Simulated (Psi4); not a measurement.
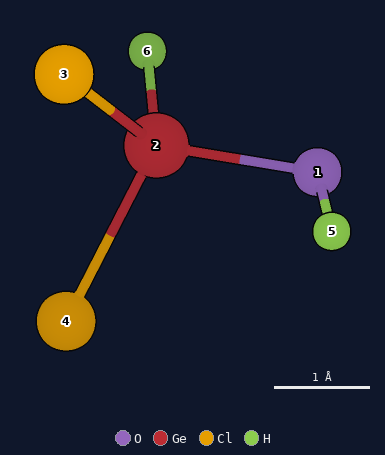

Fig. 1: The structure (ball-and-stick view, seen at an oblique angle; atoms are numbered from 1 in the order of the input). Sticks mark near contacts.

**Property calculation of GeH2Cl2O**

GeH2Cl2O, SMILES [OH][GeH]([Cl])[Cl], computed with CAM-B3LYP/def2-SVPD, RKS (Psi4 1.11).

The geometry comes from this level: PBE0-D4/def2-TZVP.

**Output**
```
=> Loading Basis Set <=

    Name: DEF2-SVPD
    Role: ORBITAL
    Keyword: BASIS

         ---------------------------------------------------------
                                   SCF
                              RKS Reference
                        1 Threads,   1525 MiB Core
         ---------------------------------------------------------

  ==> Geometry <==

    Molecular point group: c1
    Full point group: C1

    Geometry (in Angstrom), charge = 0, multiplicity = 1:

       Center              X                  Y                   Z               Mass
    ------------   -----------------  -----------------  -----------------  -----------------
         O           -0.262941696300     1.776667202485    -0.713934059313    15.994914619570
         GE          -0.167341696300     0.336867202485     0.279165940687    73.921177761000
         CL           1.846558303700    -0.376932797515     0.321965940687    34.968852682000
         CL          -1.354341696300    -1.214932797515    -0.587134059313    34.968852682000
         H            0.024458303700     1.637667202485    -1.620734059313     1.007825032230
         H           -0.655941696300     0.690567202485     1.675965940687     1.007825032230

  Running in c1 symmetry.

  Rotational constants: A =      0.12502  B =      0.07407  C =      0.05285 [cm^-1]
  Rotational constants: A =   3748.15010  B =   2220.69462  C =   1584.27511 [MHz]
  Nuclear repulsion =  472.386035443938454

  Charge       = 0
  Multiplicity = 1
  Electrons    = 76
  Nalpha       = 38
  Nbeta        = 38

  ==> Algorithm <==

  SCF Algorithm Type is PK.
  DIIS enabled.
  MOM disabled.
  Fractional occupation disabled.
  Guess Type is SAD.
  Energy threshold   = 1.00e-06
  Density threshold  = 1.00e-06
  Integral threshold = 1.00e-12

  ==> Primary Basis <==

  Basis Set: DEF2-SVPD
    Blend: DEF2-SVPD
    Number of shells: 53
    Number of basis functions: 131
    Number of Cartesian functions: 141
    Spherical Harmonics?: true
    Max angular momentum: 2

  ==> DFT Potential <==

   => LibXC <=

    Version 7.1.2

   => Composite Functional: CAM-B3LYP <=

    CAM-B3LYP Hyb-GGA Exchange-Correlation Functional

    Deriv               =              1
    GGA                 =           TRUE
    Meta                =          FALSE

    Exchange Hybrid     =           TRUE
    MP2 Hybrid          =          FALSE

   => Exchange Functionals <=

    0.3500         Becke 88 [omega = 0.3300]
    0.4600   Short-range recipe for B88 functional - erf [omega = 0.3300]

   => Exact (HF) Exchange <=

    0.4600            HF,LR [omega = 0.3300]
    0.1900               HF

   => Correlation Functionals <=

    0.1900   Vosko, Wilk & Nusair (VWN5)
    0.8100   Lee, Yang & Parr

   => LibXC Density Thresholds  <==

    XC_HYB_GGA_XC_CAM_B3LYP:  1.00E-14

   => Molecular Quadrature <=

    Radial Scheme          =       TREUTLER
    Pruning Scheme         =           NONE
    Nuclear Scheme         =       TREUTLER

    Blocking Scheme        =         OCTREE
    BS radius alpha        =              1
    Pruning alpha          =              1
    Radial Points          =             99
    Spherical Points       =            590
    Total Points           =         334270
    Total Blocks           =           2513
    Max Points             =            256
    Max Functions          =            127
    Weights Tolerance      =       1.00E-15

  ==> Integral Setup <==

  Using in-core PK algorithm.
   Calculation information:
      Number of atoms:                   6
      Number of AO shells:              53
      Number of primitives:            101
      Number of atomic orbitals:       141
      Number of basis functions:       131

      Integral cutoff                 1.00e-12
      Number of threads:                 1

  Performing in-core PK
  Using 112142943 doubles for integral storage.
  We computed 928711 shell quartets total.
  Whereas there are 1024596 unique shell quartets.

  Computing range-separated integrals for PK
  We computed 928711 wK shell quartets total.
  Whereas there are 1024596 wK unique shell quartets.

  ==> DiskJK: Disk-Based J/K Matrices <==

    J tasked:                  Yes
    K tasked:                  Yes
    wK tasked:                 Yes
    Omega:               3.300E-01
    Memory [MiB]:             1029
    Schwarz Cutoff:          1E-12

  Cached 11.1% of DFT collocation blocks in 0.110 [GiB].

  Minimum eigenvalue in the overlap matrix is 7.5215846282E-04.
  Reciprocal condition number of the overlap matrix is 9.9081764672E-05.
    Using symmetric orthogonalization.

  ==> Pre-Iterations <==

  SCF Guess: Superposition of Atomic Densities via on-the-fly atomic UHF (no occupation information).

   -------------------------
    Irrep   Nso     Nmo
   -------------------------
     A        131     131
   -------------------------
    Total     131     131
   -------------------------

  ==> Iterations <==

                        Total Energy        Delta E     RMS |[F,P]|

   @RKS iter SAD: -3070.03870091582530   -3.07004e+03   0.00000e+00
   @RKS iter   1: -3072.22090933074151   -2.18221e+00   1.83017e-02 DIIS/ADIIS
   @RKS iter   2: -3071.41735661849270    8.03553e-01   2.72563e-02 DIIS/ADIIS
   @RKS iter   3: -3073.47253833917375   -2.05518e+00   9.33908e-04 DIIS/ADIIS
   @RKS iter   4: -3073.47574731426675   -3.20898e-03   2.10409e-04 DIIS/ADIIS
   @RKS iter   5: -3073.47613113483476   -3.83821e-04   4.53563e-05 DIIS
   @RKS iter   6: -3073.47615266967068   -2.15348e-05   1.77440e-05 DIIS
   @RKS iter   7: -3073.47615485772576   -2.18806e-06   5.95916e-06 DIIS
   @RKS iter   8: -3073.47615515962570   -3.01900e-07   1.28875e-06 DIIS
   @RKS iter   9: -3073.47615518138809   -2.17624e-08   2.37602e-07 DIIS
  Energy and wave function converged.

  ==> Post-Iterations <==

   Electrons on quadrature grid:
      Ntotal   =   76.0000021972 ; deviation = 2.197e-06

    Orbital Energies [Eh]
    ---------------------

    Doubly Occupied:

       1A   -398.863007     2A   -101.600208     3A   -101.600145
       4A    -49.918604     5A    -44.455669     6A    -44.455050
       7A    -44.454189     8A    -19.249728     9A     -9.552258
      10A     -9.552197    11A     -7.320462    12A     -7.320401
      13A     -7.313524    14A     -7.313461    15A     -7.313381
      16A     -7.313318    17A     -6.381547    18A     -4.558852
      19A     -4.557298    20A     -4.554085    21A     -1.385422
      22A     -1.383100    23A     -1.379504    24A     -1.377464
      25A     -1.377165    26A     -1.092282    27A     -0.933881
      28A     -0.909079    29A     -0.670151    30A     -0.567481
      31A     -0.497258    32A     -0.491590    33A     -0.457624
      34A     -0.424921    35A     -0.413247    36A     -0.402789
      37A     -0.402650    38A     -0.393593

    Virtual:

      39A     -0.002593    40A      0.022499    41A      0.041061
      42A      0.044213    43A      0.076822    44A      0.086979
      45A      0.092050    46A      0.100156    47A      0.109558
      48A      0.110701    49A      0.120913    50A      0.132415
      51A      0.137838    52A      0.176985    53A      0.177886
      54A      0.189037    55A      0.191361    56A      0.202921
      57A      0.206510    58A      0.208525    59A      0.239870
      60A      0.250789    61A      0.280793    62A      0.296154
      63A      0.307276    64A      0.313908    65A      0.333310
      66A      0.336127    67A      0.345103    68A      0.350053
      69A      0.366589    70A      0.369308    71A      0.371289
      72A      0.401467    73A      0.410136    74A      0.416701
      75A      0.444180    76A      0.455644    77A      0.475459
      78A      0.493190    79A      0.544593    80A      0.572913
      81A      0.591104    82A      0.604141    83A      0.604280
      84A      0.634483    85A      0.678322    86A      0.728508
      87A      0.744332    88A      0.785007    89A      0.790202
      90A      0.804097    91A      0.860207    92A      0.909688
      93A      0.933044    94A      0.981358    95A      1.035262
      96A      1.040198    97A      1.040596    98A      1.046415
      99A      1.049717   100A      1.062016   101A      1.092701
     102A      1.093778   103A      1.099415   104A      1.169883
     105A      1.207381   106A      1.217568   107A      1.237067
     108A      1.284083   109A      1.321875   110A      1.341438
     111A      1.415691   112A      1.553811   113A      1.564092
     114A      1.670416   115A      1.789037   116A      1.809001
     117A      1.856488   118A      1.868543   119A      2.009033
     120A      2.094583   121A      2.322790   122A      2.545815
     123A      2.614264   124A      2.643669   125A      2.654624
     126A      2.723484   127A      2.912100   128A      3.006781
     129A      3.081108   130A      3.203499   131A      3.919149

    Final Occupation by Irrep:
              A
    DOCC [    38 ]
    NA   [    38 ]
    NB   [    38 ]

  @RKS Final Energy: -3073.47615518138809

   => Energetics <=

    Nuclear Repulsion Energy =            472.3860354439384537
    One-Electron Energy =               -5209.9588116092381824
    Two-Electron Energy =                1776.0859127341839212
    DFT Exchange-Correlation Energy =    -111.9892917502721161
    Empirical Dispersion Energy =           0.0000000000000000
    VV10 Nonlocal Energy =                  0.0000000000000000
    Total Energy =                      -3073.4761551813880942

Computation Completed

Properties will be evaluated at   0.000000,   0.000000,   0.000000 [a0]

Properties computed using the SCF density matrix

 Multipole Moments:

 ------------------------------------------------------------------------------------
     Multipole            Electronic (a.u.)      Nuclear  (a.u.)        Total (a.u.)
 ------------------------------------------------------------------------------------

 L = 1.  Multiply by 2.5417464519 to convert [e a0] to [Debye]
 Dipole X            :         -0.5893424            0.5248357           -0.0645067
 Dipole Y            :         -0.2812785            0.4905869            0.2093083
 Dipole Z            :          2.3473732           -2.3258532            0.0215200
 Magnitude           :                                                    0.2200777

 ------------------------------------------------------------------------------------

	total time  =         23 seconds =       0.38 minutes

Properties will be evaluated at   0.000000,   0.000000,   0.000000 [a0]

Properties computed using the CAM-B3LYP density matrix

 Multipole Moments:

 ------------------------------------------------------------------------------------
     Multipole            Electronic (a.u.)      Nuclear  (a.u.)        Total (a.u.)
 ------------------------------------------------------------------------------------

 L = 1.  Multiply by 2.5417464519 to convert [e a0] to [Debye]
 Dipole X            :         -0.5893424            0.5248357           -0.0645067
 Dipole Y            :         -0.2812785            0.4905869            0.2093083
 Dipole Z            :          2.3473732           -2.3258532            0.0215200
 Magnitude           :                                                    0.2200777

 L = 2.  Multiply by 1.3450342976 to convert [e a0^2] to [Debye ang]
 Quadrupole XX       :       -363.7385452          325.0682862          -38.6702590
 Quadrupole XY       :        -36.0976320           36.3741514            0.2765195
 Quadrupole XZ       :        -81.7428132           80.3237683           -1.4190449
 Quadrupole YY       :       -251.9967735          212.6602414          -39.3365321
 Quadrupole YZ       :         -5.8032825            5.1015118           -0.7017707
 Quadrupole ZZ       :       -103.3950793           70.0990576          -33.2960217
 Traceless XX        :       -124.0284125          122.4590911           -1.5693214
 Traceless YY        :        -12.2866408           10.0510463           -2.2355945
 Traceless ZZ        :        136.3150533         -132.5101375            3.8049159

 ------------------------------------------------------------------------------------
  Mulliken Charges: (a.u.)
   Center  Symbol    Alpha    Beta     Spin     Total
       1     O     4.34203  4.34203  0.00000 -0.68406
       2    GE    15.29791 15.29791  0.00000  1.40417
       3    CL     8.73419  8.73419  0.00000 -0.46838
       4    CL     8.73430  8.73430  0.00000 -0.46860
       5     H     0.42281  0.42281  0.00000  0.15439
       6     H     0.46876  0.46876  0.00000  0.06247

   Total alpha = 38.00000, Total beta = 38.00000, Total charge = -0.00000

  Lowdin Charges: (a.u.)
   Center  Symbol    Alpha    Beta     Spin     Total
       1     O     4.15647  4.15647  0.00000 -0.31293
       2    GE    15.79778 15.79778  0.00000  0.40444
       3    CL     8.49472  8.49472  0.00000  0.01056
       4    CL     8.49472  8.49472  0.00000  0.01056
       5     H     0.54124  0.54124  0.00000 -0.08248
       6     H     0.51507  0.51507  0.00000 -0.03015

  Total alpha = 38.00000, Total beta = 38.00000, Total charge = -0.00000
```

**Standard output**
```
total energy -3073.47615518 hartree = -83633.54602 eV
```

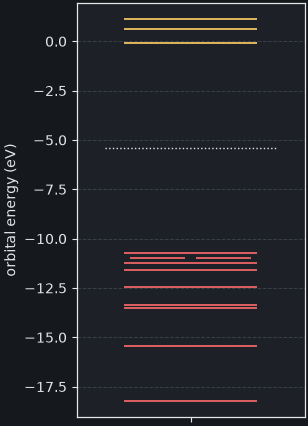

Fig. 2: Orbital energies near the frontier; the dotted line parts filled from empty levels, and levels within 0.02 eV of each other stand side by side. Highest filled −10.71 eV, lowest empty −0.07 eV, 10.64 eV apart.

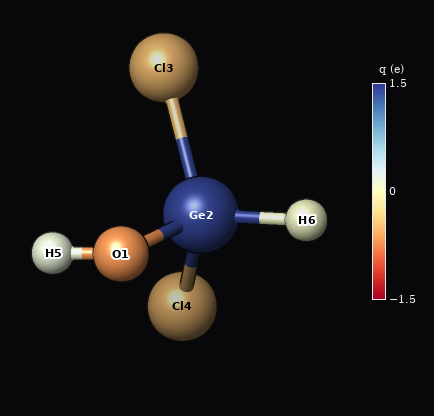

Fig. 3: Mulliken charges, as the colour of each atom (ball-and-stick view, seen at a tilt; atoms are numbered from 1 in the order of the input; Mulliken charges depend strongly on the basis). By element: O −0.68, Ge +1.40, Cl −0.47 and H +0.06 to +0.15 e.

This output came from the following input.

**The input (calc.py)**
```python
import psi4

psi4.set_memory('1600 MB')
psi4.set_num_threads(1)
psi4.core.set_output_file('psi4.out', False)

mol = psi4.geometry("""
O     -0.161000     1.291000    -0.614200
Ge    -0.065400    -0.148800     0.378900
Cl     1.948500    -0.862600     0.421700
Cl    -1.252400    -1.700600    -0.487400
H      0.126400     1.152000    -1.521000
H     -0.554000     0.204900     1.775700
symmetry c1
""")

psi4.set_options({
    'basis': 'def2-SVPD',
    'puream': True,
    'scf_type': 'pk',
    'dft_radial_points': 99,
    'dft_spherical_points': 590,
})

E, wfn = psi4.energy("cam-b3lyp", return_wfn=True)
psi4.oeprop(wfn, "DIPOLE", "QUADRUPOLE", "MULLIKEN_CHARGES", "LOWDIN_CHARGES", title="CAM-B3LYP")
print(f'total energy {E:.8f} hartree = {E * 27.211386:.5f} eV')
```

Command:
```bash
python calc.py
```

**Key numbers**

```tsv
quantity	value
outcome	converged
total energy	−3073.476155 hartree
basis functions	131
HOMO	−10.71 eV
LUMO	−0.07 eV
dipole moment	0.56 D
hardware	1 thread of Intel Xeon (Sapphire Rapids), 16 GiB of memory available, shared host
wall time	24 s
peak memory	1.2 GiB
```
